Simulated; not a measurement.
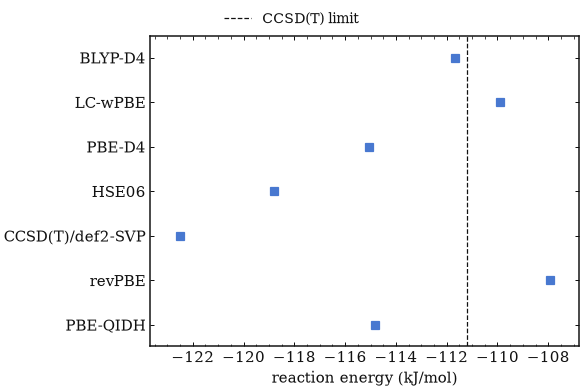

Electronic reaction energy of CH₅GaO₂ (C[O][GaH][OH]) + BSiH₃OF₂ (O[SiH2]B(F)F) → GaSiH₅O₂ (O[SiH2][GaH][OH]) + CH₃BF₂O (COB(F)F) (SMILES in brackets) at several levels (functionals in def2-TZVPP unless a basis is named), isolated molecules at PBE0-D4 triple-zeta geometries, minima by their frequencies, no zero-point or thermal terms. The line is frozen-core CCSD(T) at the basis limit (MP2 extrapolated from triple and quadruple zeta, plus CCSD(T) less MP2 in a smaller set). PBE-QIDH holds a correlation term that converges slowly with the basis, so part of the distance to the limit is basis error. No dispersion term is added to LC-wPBE, HSE06, revPBE and PBE-QIDH. The distance of CCSD(T)/def2-SVP to the limit includes basis error.

Which level comes closest to the line (CCSD(T) limit), and which misses most?

Closest BLYP-D4 (−111.7 kJ/mol), against −111.2 kJ/mol; farthest CCSD(T)/def2-SVP (−122.5 kJ/mol).

Give the values.

| level | kJ/mol | less CCSD(T) limit |
| --- | --- | --- |
| BLYP-D4 | −111.7 | −0.5 |
| LC-wPBE | −109.9 | 1.3 |
| PBE-D4 | −115.1 | −3.9 |
| HSE06 | −118.8 | −7.6 |
| CCSD(T)/def2-SVP | −122.5 | −11.3 |
| revPBE | −107.9 | 3.2 |
| PBE-QIDH | −114.8 | −3.6 |
| CCSD(T) limit | −111.2 | 0.0 |

Caveats: no scalar relativity up to krypton; outer-core shells are correlated without core-valence functions, which makes the correlated values less sure; one conformer of each flexible molecule.
